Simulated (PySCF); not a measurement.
# C3H9NOSi3: what the fields show

The calculation's input:

```
{"job": {"kind": "nmr", "xc": "PBE0", "basis": "pcSseg-1"}, "charge": 0, "multiplicity": 1}
N     -4.571193     0.178254     0.161803
C     -3.461421    -0.062970     0.009582
Si    -1.647150    -0.440173    -0.229255
C     -0.655293     1.092974    -0.804941
Si     0.502253     0.952808     0.719726
O      1.941006     0.317619     0.318782
Si     2.856155    -0.729422    -0.514545
C     -0.672670    -0.394580     1.418734
H     -1.577238    -1.654116    -1.047020
H     -0.169252     1.001424    -1.772363
H     -1.243171     2.006579    -0.831788
H      0.852722     2.128080     1.503589
H      2.133006    -1.996407    -0.643309
H      3.100864    -0.135022    -1.827576
H      4.065067    -0.857856     0.291563
H     -1.264335    -0.067601     2.269752
H     -0.196348    -1.327561     1.706869
```

Launched as:

```sh
OMP_NUM_THREADS=1 python probes_run.py task.json out
```

Geometry: GFN2-xTB.

The calculation used PBE0/pcSseg-1, SCF density, gas phase, non-relativistic in PySCF.

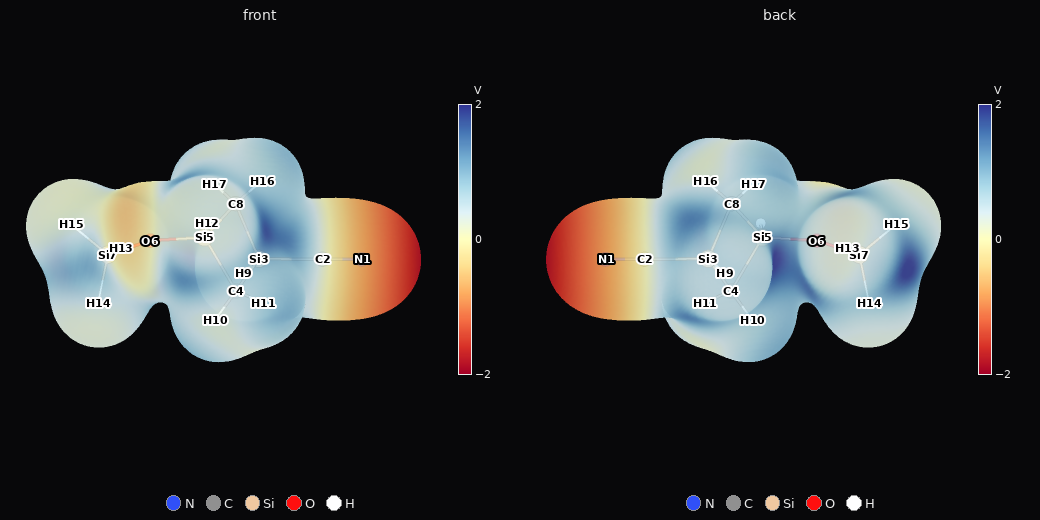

Figure 1. The electrostatic potential painted on the density surface at 0.002 e/bohr³, seen from the front and from behind; the colour scale runs from red (negative) to blue (positive).

**Where is the surface potential most negative and most positive?**

The most negative region (about −1.8 V) lies over N1, the most positive (about +1.9 V) over Si3, Si5 and Si7. N1 is a likely acceptor of a hydrogen bond.

**How polar is the molecule by this calculation?**

Its dipole moment is 3.89 D.

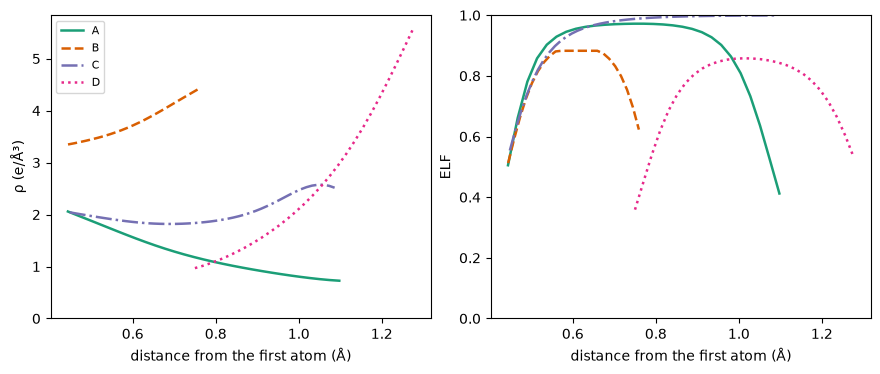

Figure 2. Electron density and ELF along straight lines between neighbouring atoms. The curves leave out the atomic cores.

**Which curve belongs to which contact (C–H, C–N, C–Si and Si–O)? The first atom named is at distance zero.**

Curve A: C–Si (1.87 Å): the density is about 0.88 e/Å³ at the midpoint; the ELF peaks at about 1 between the atoms (a covalent bond). Curve B: C–N (1.15 Å): ρ at the midpoint is about 3.6 e/Å³; the ELF peaks at about 0.90 between the atoms; a multiple bond. Curve C: C–H (1.09 Å): ρ at the midpoint is about 1.9 e/Å³; the ELF climbs to about 1 towards the hydrogen, as it does in any bond to H; an ordinary covalent bond to hydrogen. Curve D: Si–O (1.62 Å): ρ is about 1.1 e/Å³ halfway; the ELF peaks at about 0.85 between the atoms: a polar covalent bond.

Cost: the PBE0/pcSseg-1 NMR shielding run behind this (17 atoms in its input) took 50 s of wall time on one thread of Intel Xeon Platinum 8559C, with a peak memory of 0.93 GiB. The host was shared with other jobs, which can slow a run.
